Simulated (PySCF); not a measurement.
# NH3: NMR shifts at several levels of theory, part 2 of 2

PySCF 2.14.0. Atoms count from 0. The steps go on from the part before.

### Step 8. Shielding tensors: LC-wPBE/aug-pcSseg-1

Job settings and geometry (Å):

```
{"job": {"kind": "nmr", "xc": "LC-wPBE", "basis": "aug-pcSseg-1", "pop": false}, "charge": 0, "multiplicity": 1}
N      0.005567     0.002694     0.269341
H      0.924501    -0.196064    -0.106804
H     -0.630350    -0.700539    -0.086466
H     -0.289484     0.898682    -0.098925
```

Level: GIAO LC-wPBE/aug-pcSseg-1 NMR shielding, non-relativistic, gas phase.

Log:

```text
coarse grid: 2928 points
cycle   1  E = -56.4994216532  dE = -1.311e-01  |g| = 3.135e-01  |ddm| = 1.622e+00
cycle   2  E = -56.5098746161  dE = -1.045e-02  |g| = 2.594e-01  |ddm| = 3.482e-01
cycle   3  E = -56.5224943481  dE = -1.262e-02  |g| = 2.219e-02  |ddm| = 1.364e-01
cycle   4  E = -56.5226170346  dE = -1.227e-04  |g| = 5.211e-03  |ddm| = 1.581e-02
cycle   5  E = -56.5226311261  dE = -1.409e-05  |g| = 8.318e-04  |ddm| = 7.921e-03
cycle   6  E = -56.5226321150  dE = -9.889e-07  |g| = 1.339e-04  |ddm| = 2.019e-03
final grid: 27112 points
cycle   7  E = -56.5262338734  dE = -8.686e-06  |g| = 4.419e-03  |ddm| = 1.121e-02
cycle   8  E = -56.5262347300  dE = -8.566e-07  |g| = 4.137e-03  |ddm| = 4.209e-03
cycle   9  E = -56.5262378754  dE = -3.145e-06  |g| = 1.375e-04  |ddm| = 1.964e-03
cycle  10  E = -56.5262378876  dE = -1.227e-08  |g| = 3.061e-05  |ddm| = 2.652e-04
cycle  11  E = -56.5262378886  dE = -9.447e-10  |g| = 8.277e-06  |ddm| = 8.955e-05
converged SCF energy = -56.5262378886

GIAO shielding tensors (ppm)
atom      isotropic    diamagn.    paramagn.     s11        s22        s33       span
  0 N      261.869     321.987     -60.119    231.828    276.880    276.898     45.070
  1 H       31.377      31.431      -0.054     25.718     26.727     41.686     15.969
  2 H       31.374      31.433      -0.059     25.716     26.724     41.682     15.966
  3 H       31.375      31.431      -0.056     25.717     26.724     41.683     15.966
```

Run time: 0.79 s. Hardware: 1 thread of Intel Xeon at 2.30GHz, shared host.

This run: δ N0 0.0, H1 0.35 ppm (means over like atoms).

### Step 9. Nuclear shieldings: HSE06/aug-pcSseg-1

Job settings and geometry (Å):

```
{"job": {"kind": "nmr", "xc": "HSE06", "basis": "aug-pcSseg-1", "pop": false}, "charge": 0, "multiplicity": 1}
N      0.005567     0.002694     0.269341
H      0.924501    -0.196064    -0.106804
H     -0.630350    -0.700539    -0.086466
H     -0.289484     0.898682    -0.098925
```

Level: GIAO HSE06/aug-pcSseg-1 NMR shielding, non-relativistic, gas phase.

Log:

```text
coarse grid: 2928 points
cycle   1  E = -56.4583243218  dE = -8.020e-02  |g| = 3.758e-01  |ddm| = 1.645e+00
cycle   2  E = -56.4199389670  dE =  3.839e-02  |g| = 5.607e-01  |ddm| = 6.174e-01
cycle   3  E = -56.4898985664  dE = -6.996e-02  |g| = 1.620e-02  |ddm| = 3.596e-01
cycle   4  E = -56.4899556276  dE = -5.706e-05  |g| = 3.268e-03  |ddm| = 1.241e-02
cycle   5  E = -56.4899576706  dE = -2.043e-06  |g| = 2.850e-04  |ddm| = 2.100e-03
final grid: 27112 points
cycle   6  E = -56.4926140521  dE = -5.030e-06  |g| = 5.146e-03  |ddm| = 1.441e-02
cycle   7  E = -56.4926072637  dE =  6.788e-06  |g| = 7.650e-03  |ddm| = 7.580e-03
cycle   8  E = -56.4926194684  dE = -1.220e-05  |g| = 8.173e-05  |ddm| = 4.556e-03
cycle   9  E = -56.4926194697  dE = -1.293e-09  |g| = 2.228e-05  |ddm| = 6.398e-05
cycle  10  E = -56.4926194698  dE = -1.172e-10  |g| = 1.537e-06  |ddm| = 1.767e-05
converged SCF energy = -56.4926194698

GIAO shielding tensors (ppm)
atom      isotropic    diamagn.    paramagn.     s11        s22        s33       span
  0 N      259.042     320.972     -61.930    227.628    274.740    274.758     47.130
  1 H       31.426      31.281       0.145     25.848     26.787     41.643     15.795
  2 H       31.423      31.283       0.140     25.847     26.784     41.639     15.792
  3 H       31.424      31.282       0.142     25.848     26.784     41.640     15.792
```

Wall time 0.86 s (1 thread of Intel Xeon at 2.30GHz, shared host).

Key values: δ N0 0.0, H1 0.24 ppm (means over like atoms).

### Step 10. Shielding tensors: revPBE/aug-pcSseg-1

Job settings and geometry (Å):

```
{"job": {"kind": "nmr", "xc": "revPBE", "basis": "aug-pcSseg-1", "pop": false}, "charge": 0, "multiplicity": 1}
N      0.005567     0.002694     0.269341
H      0.924501    -0.196064    -0.106804
H     -0.630350    -0.700539    -0.086466
H     -0.289484     0.898682    -0.098925
```

Level: GIAO revPBE/aug-pcSseg-1 NMR shielding, non-relativistic, gas phase.

Log:

```text
coarse grid: 2928 points
cycle   1  E = -56.4929711571  dE = -5.508e-02  |g| = 4.540e-01  |ddm| = 1.672e+00
cycle   2  E = -56.3494261255  dE =  1.435e-01  |g| = 8.971e-01  |ddm| = 8.826e-01
cycle   3  E = -56.5392995097  dE = -1.899e-01  |g| = 2.192e-02  |ddm| = 5.902e-01
cycle   4  E = -56.5394228717  dE = -1.234e-04  |g| = 5.605e-03  |ddm| = 1.885e-02
cycle   5  E = -56.5394293424  dE = -6.471e-06  |g| = 8.487e-04  |ddm| = 3.919e-03
final grid: 27112 points
cycle   6  E = -56.5403806785  dE = -5.383e-06  |g| = 8.170e-03  |ddm| = 2.029e-02
cycle   7  E = -56.5403462888  dE =  3.439e-05  |g| = 1.514e-02  |ddm| = 1.391e-02
cycle   8  E = -56.5403944792  dE = -4.819e-05  |g| = 3.158e-04  |ddm| = 9.245e-03
cycle   9  E = -56.5403945001  dE = -2.086e-08  |g| = 2.139e-05  |ddm| = 2.216e-04
cycle  10  E = -56.5403945002  dE = -1.289e-10  |g| = 2.446e-06  |ddm| = 2.039e-05
converged SCF energy = -56.5403945002

GIAO shielding tensors (ppm)
atom      isotropic    diamagn.    paramagn.     s11        s22        s33       span
  0 N      257.194     319.405     -62.212    223.799    273.882    273.900     50.100
  1 H       31.622      31.409       0.213     26.230     27.153     41.482     15.252
  2 H       31.618      31.410       0.208     26.228     27.150     41.477     15.249
  3 H       31.619      31.409       0.210     26.229     27.150     41.479     15.250
```

It took 0.64 s on 1 thread of Intel Xeon at 2.30GHz, shared host.

Key values: δ N0 0.0, H1 0.10 ppm (means over like atoms).

### Step 11. Nuclear shieldings: OLYP/aug-pcSseg-1

Job settings and geometry (Å):

```
{"job": {"kind": "nmr", "xc": "OLYP", "basis": "aug-pcSseg-1", "pop": false}, "charge": 0, "multiplicity": 1}
N      0.005567     0.002694     0.269341
H      0.924501    -0.196064    -0.106804
H     -0.630350    -0.700539    -0.086466
H     -0.289484     0.898682    -0.098925
```

With the program's defaults for keys left out, this is: GIAO OLYP/aug-pcSseg-1 NMR shielding, non-relativistic, gas phase.

Log:

```text
coarse grid: 2928 points
cycle   1  E = -56.4906481502  dE = -5.679e-02  |g| = 4.558e-01  |ddm| = 1.685e+00
cycle   2  E = -56.3256782663  dE =  1.650e-01  |g| = 9.309e-01  |ddm| = 9.355e-01
cycle   3  E = -56.5382327571  dE = -2.126e-01  |g| = 2.240e-02  |ddm| = 6.301e-01
cycle   4  E = -56.5383727071  dE = -1.399e-04  |g| = 5.789e-03  |ddm| = 2.472e-02
cycle   5  E = -56.5383799336  dE = -7.227e-06  |g| = 9.158e-04  |ddm| = 5.931e-03
final grid: 27112 points
cycle   6  E = -56.5365044695  dE = -1.923e-05  |g| = 5.152e-03  |ddm| = 2.575e-02
cycle   7  E = -56.5364909859  dE =  1.348e-05  |g| = 9.436e-03  |ddm| = 9.737e-03
cycle   8  E = -56.5365103224  dE = -1.934e-05  |g| = 4.004e-04  |ddm| = 6.056e-03
cycle   9  E = -56.5365103549  dE = -3.243e-08  |g| = 4.161e-05  |ddm| = 2.884e-04
cycle  10  E = -56.5365103553  dE = -4.466e-10  |g| = 2.696e-06  |ddm| = 3.214e-05
converged SCF energy = -56.5365103553

GIAO shielding tensors (ppm)
atom      isotropic    diamagn.    paramagn.     s11        s22        s33       span
  0 N      257.941     320.478     -62.537    224.636    274.585    274.602     49.967
  1 H       31.535      31.491       0.044     26.157     27.032     41.417     15.259
  2 H       31.532      31.493       0.039     26.156     27.028     41.412     15.256
  3 H       31.533      31.492       0.041     26.156     27.029     41.413     15.257
```

It took 0.64 s on 1 thread of Intel Xeon at 2.30GHz, shared host.

This run: δ N0 0.0, H1 0.18 ppm (means over like atoms).

### Step 12. Shielding tensors: HCTH407/aug-pcSseg-1

Job settings and geometry (Å):

```
{"job": {"kind": "nmr", "xc": "HCTH407", "basis": "aug-pcSseg-1", "pop": false}, "charge": 0, "multiplicity": 1}
N      0.005567     0.002694     0.269341
H      0.924501    -0.196064    -0.106804
H     -0.630350    -0.700539    -0.086466
H     -0.289484     0.898682    -0.098925
```

With the program's defaults for keys left out, this is: GIAO HCTH407/aug-pcSseg-1 NMR shielding, non-relativistic, gas phase.

Log:

```text
coarse grid: 2928 points
cycle   1  E = -56.5099938738  dE = -5.630e-02  |g| = 4.733e-01  |ddm| = 1.676e+00
cycle   2  E = -56.3650383095  dE =  1.450e-01  |g| = 9.063e-01  |ddm| = 1.018e+00
cycle   3  E = -56.5605888153  dE = -1.956e-01  |g| = 2.245e-02  |ddm| = 6.779e-01
cycle   4  E = -56.5607360207  dE = -1.472e-04  |g| = 5.306e-03  |ddm| = 2.528e-02
cycle   5  E = -56.5607417679  dE = -5.747e-06  |g| = 1.108e-03  |ddm| = 6.722e-03
final grid: 27112 points
cycle   6  E = -56.5617396155  dE = -2.105e-05  |g| = 1.591e-03  |ddm| = 2.350e-02
cycle   7  E = -56.5617391465  dE =  4.690e-07  |g| = 2.196e-03  |ddm| = 3.366e-03
cycle   8  E = -56.5617401491  dE = -1.003e-06  |g| = 4.270e-04  |ddm| = 1.731e-03
cycle   9  E = -56.5617401860  dE = -3.690e-08  |g| = 5.057e-05  |ddm| = 2.923e-04
cycle  10  E = -56.5617401867  dE = -6.394e-10  |g| = 2.679e-06  |ddm| = 4.212e-05
converged SCF energy = -56.5617401867

GIAO shielding tensors (ppm)
atom      isotropic    diamagn.    paramagn.     s11        s22        s33       span
  0 N      257.870     317.485     -59.614    225.207    274.194    274.210     49.004
  1 H       31.489      31.171       0.318     26.065     26.987     41.416     15.351
  2 H       31.486      31.173       0.314     26.064     26.983     41.412     15.348
  3 H       31.487      31.172       0.315     26.064     26.984     41.413     15.349
```

It took 0.65 s on 1 thread of Intel Xeon at 2.30GHz, shared host.

This run: δ N0 0.0, H1 0.16 ppm (means over like atoms).

### Step 13. NMR shieldings: wB97X/aug-pcSseg-1

Job settings and geometry (Å):

```
{"job": {"kind": "nmr", "xc": "wB97X", "basis": "aug-pcSseg-1", "pop": false}, "charge": 0, "multiplicity": 1}
N      0.005567     0.002694     0.269341
H      0.924501    -0.196064    -0.106804
H     -0.630350    -0.700539    -0.086466
H     -0.289484     0.898682    -0.098925
```

With the program's defaults for keys left out, this is: GIAO wB97X/aug-pcSseg-1 NMR shielding, non-relativistic, gas phase.

Log:

```text
coarse grid: 2928 points
cycle   1  E = -56.5131201901  dE = -1.276e-01  |g| = 3.049e-01  |ddm| = 1.620e+00
cycle   2  E = -56.5224235797  dE = -9.303e-03  |g| = 2.613e-01  |ddm| = 3.603e-01
cycle   3  E = -56.5355812380  dE = -1.316e-02  |g| = 2.035e-02  |ddm| = 1.398e-01
cycle   4  E = -56.5356893297  dE = -1.081e-04  |g| = 5.168e-03  |ddm| = 1.715e-02
cycle   5  E = -56.5357024326  dE = -1.310e-05  |g| = 8.114e-04  |ddm| = 9.007e-03
cycle   6  E = -56.5357030601  dE = -6.275e-07  |g| = 1.310e-04  |ddm| = 2.356e-03
final grid: 27112 points
cycle   7  E = -56.5392865034  dE = -1.586e-05  |g| = 3.138e-03  |ddm| = 1.457e-02
cycle   8  E = -56.5392871097  dE = -6.063e-07  |g| = 2.945e-03  |ddm| = 2.608e-03
cycle   9  E = -56.5392887498  dE = -1.640e-06  |g| = 1.477e-04  |ddm| = 1.522e-03
cycle  10  E = -56.5392887710  dE = -2.123e-08  |g| = 4.067e-05  |ddm| = 3.338e-04
cycle  11  E = -56.5392887734  dE = -2.366e-09  |g| = 1.211e-05  |ddm| = 1.319e-04
cycle  12  E = -56.5392887736  dE = -1.697e-10  |g| = 1.815e-06  |ddm| = 3.778e-05
converged SCF energy = -56.5392887736

GIAO shielding tensors (ppm)
atom      isotropic    diamagn.    paramagn.     s11        s22        s33       span
  0 N      260.984     318.498     -57.514    230.440    276.248    276.263     45.823
  1 H       31.435      31.173       0.263     25.805     26.806     41.696     15.891
  2 H       31.433      31.176       0.257     25.804     26.803     41.692     15.888
  3 H       31.433      31.174       0.260     25.804     26.803     41.693     15.888
```

Run time: 0.77 s. Hardware: 1 thread of Intel Xeon at 2.30GHz, shared host.

Key values: δ N0 0.0, H1 0.33 ppm (means over like atoms).

### Step 14. Run by run: NMR shifts

Isotropic shieldings (ppm), means over like atoms, with basis size and wall time:

| run | H1 | N0 | functions | time |
| --- | --- | --- | --- | --- |
| mPW1PW91/aug-pcSseg-1 | 31.44 | 258.3 | 53 | 0.53 s |
| WP04/aug-pcSseg-1 | 31.55 | 243.8 | 53 | 0.58 s |
| B97-2/aug-pcSseg-1 | 31.50 | 257.5 | 53 | 0.54 s |
| BHandHLYP/aug-pcSseg-1 | 31.36 | 257.7 | 53 | 0.54 s |
| CAM-B3LYP/aug-pcSseg-1 | 31.36 | 259.7 | 53 | 0.63 s |
| wB97X-D/aug-pcSseg-1 | 31.45 | 258.8 | 53 | 0.65 s |
| LC-wPBE/aug-pcSseg-1 | 31.38 | 261.9 | 53 | 0.79 s |
| HSE06/aug-pcSseg-1 | 31.42 | 259.0 | 53 | 0.86 s |
| revPBE/aug-pcSseg-1 | 31.62 | 257.2 | 53 | 0.64 s |
| OLYP/aug-pcSseg-1 | 31.53 | 257.9 | 53 | 0.64 s |
| HCTH407/aug-pcSseg-1 | 31.49 | 257.9 | 53 | 0.65 s |
| wB97X/aug-pcSseg-1 | 31.43 | 261.0 | 53 | 0.77 s |

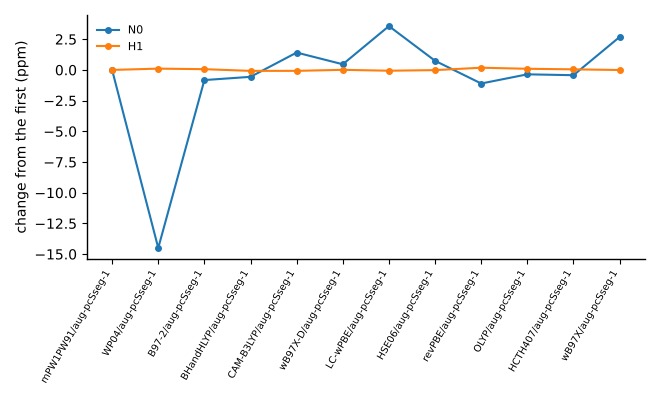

How the tabulated atoms move from run to run.

### Step 15. Outcome

The summary covers parts 1 to 2.

```
                                                                      quantity               value
¹H shifts against TMS (mPW1PW91/aug-pcSseg-1, means over atoms taken as alike)            0.27 ppm
                                       shieldings of N (mPW1PW91/aug-pcSseg-1)        N0 258.3 ppm
                                                  range of the shielding of N0  243.8 to 261.9 ppm
```

Single values in the summary come from the first run of each kind that ended normally (mPW1PW91/aug-pcSseg-1), which need not be the best level. At mPW1PW91/aug-pcSseg-1: The widest tensor belongs to N0: span 47 ppm, with a paramagnetic part of -64 ppm. Across the 12 runs the shielding of N0 moves most, between 243.8 (WP04/aug-pcSseg-1) and 261.9 ppm (LC-wPBE/aug-pcSseg-1).
